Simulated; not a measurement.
# C$_{4}$H$_{13}$NSi: what the fields show

The calculation's input:

```
crystal:
  periodic: [false, false, false]
  atoms:
    - { symbol: Si, position_ang: [0.0, 0.0, 0.0] }
    - { symbol: H, position_ang: [0.0, 0.0, 1.46] }
    - { symbol: "N", position_ang: [1.7163, 0.0, -0.6061] }
    - { symbol: C, position_ang: [2.4072, -1.273, -0.8567] }
    - { symbol: H, position_ang: [1.7433, -1.947, -1.4373] }
    - { symbol: H, position_ang: [3.3364, -1.083, -1.4334] }
    - { symbol: H, position_ang: [2.6645, -1.7518, 0.1112] }
    - { symbol: C, position_ang: [2.4114, 1.273, -0.8449] }
    - { symbol: H, position_ang: [3.0382, 1.1875, -1.757] }
    - { symbol: H, position_ang: [1.6647, 2.0824, -0.9844] }
    - { symbol: H, position_ang: [3.0569, 1.5118, 0.0259] }
    - { symbol: C, position_ang: [-0.8808, 1.5259, -0.6227] }
    - { symbol: H, position_ang: [-1.9334, 1.2723, -0.8671] }
    - { symbol: H, position_ang: [-0.8624, 2.3106, 0.1622] }
    - { symbol: H, position_ang: [-0.3704, 1.9025, -1.5336] }
    - { symbol: C, position_ang: [-0.8808, -1.5259, -0.6227] }
    - { symbol: H, position_ang: [-1.3804, -2.0377, 0.2261] }
    - { symbol: H, position_ang: [-1.6409, -1.2332, -1.3768] }
    - { symbol: H, position_ang: [-0.1449, -2.2146, -1.0879] }
basis:
  gaussian: { orbitals: "6-31G" }
hamiltonian:
  xc: b3lyp
  dispersion: d4
relax:
  f_tol: 0.02
  max_steps: 40
output:
  orbitals: {}
```

Launched as:

```sh
dft run input.yaml --threads 2 --pin off --max-ram 3072MiB --backend cpu --events-out ev --progress --plain --runs-dir out
```

The fields are those of the run's last geometry, not of the input's.

Level of theory: RKS B3LYP-D4/6-31G.

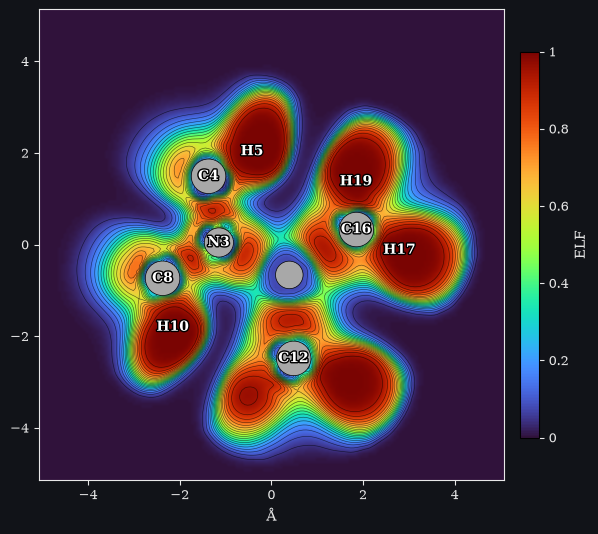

Figure 1. ELF on the plane of atoms N3, C4 and H5. Grey discs cover the atomic cores.

Q: What does the map show?

A: The plane passes through N, C and H nuclei.
C–N (1.46 Å): the ELF peaks at about 0.90 between the atoms; a covalent bond.
C–H (1.09 Å): the ELF climbs to about 1 towards the hydrogen, as it does in any bond to H; an ordinary covalent bond to hydrogen.

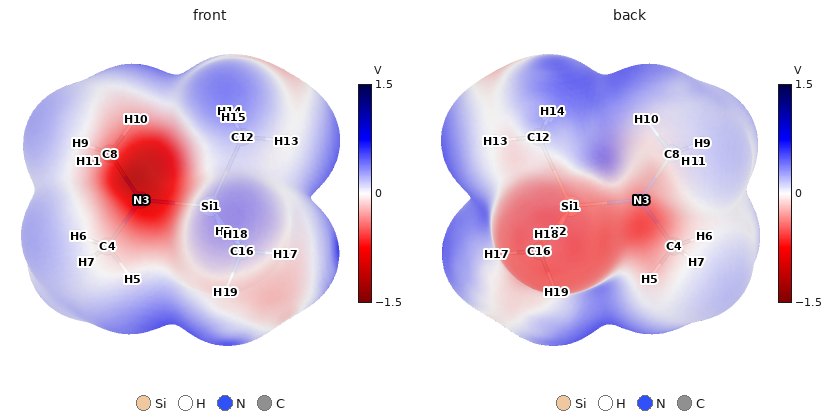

Figure 2. The molecular electrostatic potential painted on the density surface at 0.001 e/bohr³, seen from the front and from behind; red is negative and blue positive.

Q: Describe the electrostatic potential map.

A: The most negative region (about −1.0 V, or −23 kcal/mol for a unit charge) lies over N3, the most positive (about +0.5 V, or +12 kcal/mol for a unit charge) over the H and Si atoms. N3 is a likely acceptor of a hydrogen bond.

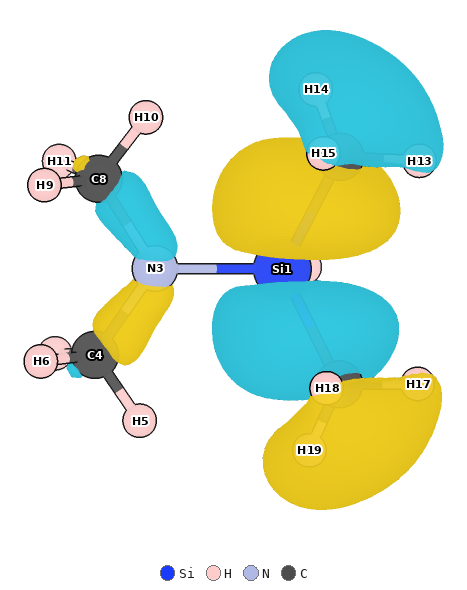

Figure 3. The HOMO−1 at ±0.08 Å⁻³ᐟ² (yellow and cyan are the two phases), seen across its widest extent.

Q: What is the character of this orbital?

A: Its weight (Hirshfeld) is mainly on C12 (about 25 %), C16 (about 25 %) and Si1 (about 25 %). Its energy is −8.31 eV.

Time and hardware: the B3LYP-D4/6-31G relaxation behind this (19 atoms in its input) needed 83 s of wall time on 2 threads of AMD EPYC (Zen 3), with a peak memory of 0.24 GiB. The host was shared with other jobs. The program was a development build.
